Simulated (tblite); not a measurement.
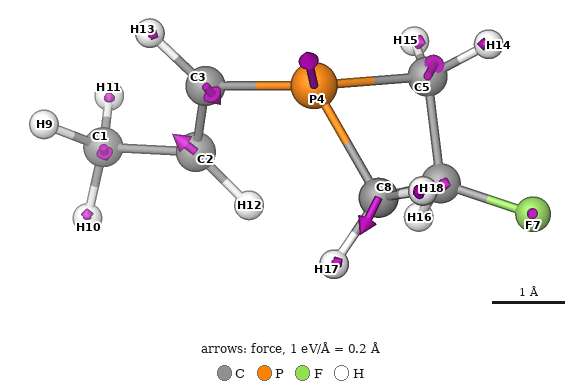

Starting geometry of C6H10FP with the computed forces as purple arrows. The picture is a ball-and-stick view, seen at a tilt.

The calculation used tblite, GFN2-xTB geometry optimisation, gas phase. 

Is this structure relaxed? If not, where do the atoms go?

It isn't relaxed: the largest force vector, on the P atom, is 4.42 eV/Å. The final displacements have little in common with the starting forces (cosine between the two patterns 0.16). An H atom moves most after the best rigid fit: 1.71 Å. By element the largest moves are H 1.71 Å, C 0.55 Å, F 0.53 Å, P 0.32 Å. Some distances before and after: C–P 1.824 → 1.883 Å, C–H 1.125 → 1.090 Å, C–C 1.496 → 1.525 Å, C–C 1.511 → 1.490 Å. Among the angles between lasting bonds that change: C–P–C 117.9° → 97.1°, C–P–C 118.6° → 99.0°, C–C–C 115.0° → 124.5°. Among other motions, torsion angles change about C–P by about 80°, C–C by about 35°. After 165 geometry steps the energy has fallen by 115.7 kJ/mol. The run took 1.1 s on 1 thread of Arm Neoverse V1 (shared host).
